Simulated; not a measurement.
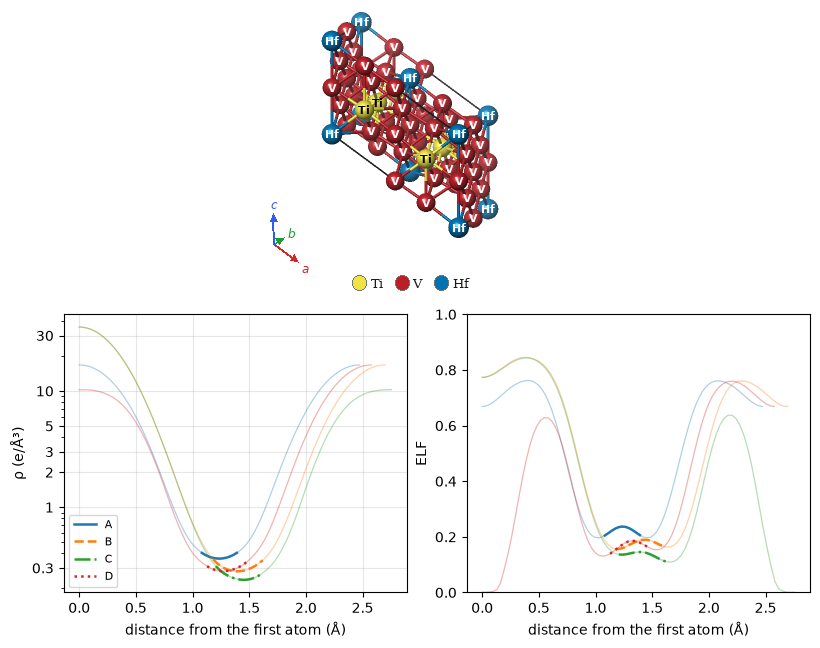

The picture shows: HfTi2V13. Valence electron density and ELF along straight lines between neighbouring atoms. Thin, pale parts lie inside the atomic spheres. The structure is drawn too.

Space group C2/m (the run itself found P1); a generated structure, not necessarily the stable one; computed without spin polarisation.

Theory: DFT PBEsol, scalar-relativistic, plane waves, PAW.

Core electrons are frozen (PAW), and the valence fields are smoothed inside the atomic spheres.

Which curve belongs to which contact (Hf–Ti, Hf–V, Ti–V and V–V)? The first atom named is at distance zero.

Answer. Curve A: V–V (2.47 Å): ρ at the midpoint is about 0.36 e/Å³; the ELF is about 0.25 at the midpoint (no shared electron pair shows on this line). Curve B: Hf–V (2.70 Å): ρ is about 0.28 e/Å³ halfway; the ELF is about 0.20 at the midpoint; no localised pair shows between them. Curve C: Hf–Ti (2.76 Å): ρ is about 0.24 e/Å³ halfway; the ELF is about 0.15 at the midpoint (no localised pair shows between them). Curve D: Ti–V (2.58 Å): the density is about 0.28 e/Å³ at the midpoint; the ELF is about 0.20 at the midpoint (no shared electron pair shows on this line).

Run time: the PBEsol single point behind this (16 atoms in its input) took 88 s of wall time on 4 threads of Intel Xeon 6975P-C (Granite Rapids), with a peak memory of 3.1 GiB. Launch command: `dft run input.yaml --threads 4 --pin off --max-ram 9216MiB --backend cpu --events-out ev --progress --plain --runs-dir out`. The host was shared with other jobs. The program was a development build.
